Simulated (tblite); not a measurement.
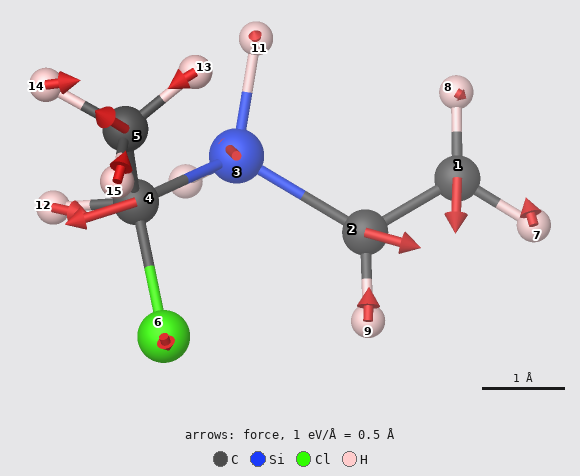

Starting geometry of C4H9ClSi with the computed forces as red arrows. The picture is a ball-and-stick view, seen at a tilt.

The calculation used GFN2-xTB geometry optimisation, gas phase (tblite 0.8.0). 

Q: What follows when this structure is relaxed?

A: It isn't relaxed: the largest force vector, on a C atom, is 1.84 eV/Å. The final displacements have little in common with the starting forces (cosine between the two patterns 0.15). Over 115 geometry steps the energy falls by 0.517 eV. The largest move after the best rigid fit is that of an H atom, 1.37 Å. Largest moves by element: H 1.37 Å, Cl 0.70 Å, Si 0.43 Å, C 0.43 Å. Among the contacts that change: C–Si 1.849 → 1.921 Å, C–Si 1.829 → 1.880 Å, C–H 1.131 → 1.091 Å, C–H 1.108 → 1.084 Å. Among the angles between lasting bonds that change: C–Si–C 114.3° → 107.3°, C–C–Si 118.0° → 125.1°, C–Si–H 105.0° → 111.5°. Among other motions, groups turn about C–C by about 45°, C–Si by about 40°.

Time and hardware: the GFN2-xTB geometry optimisation behind this (15 atoms in its input) took 0.65 s of wall time on one thread of Arm Neoverse V2, with a peak memory of 0.18 GiB. The host was shared with other jobs.
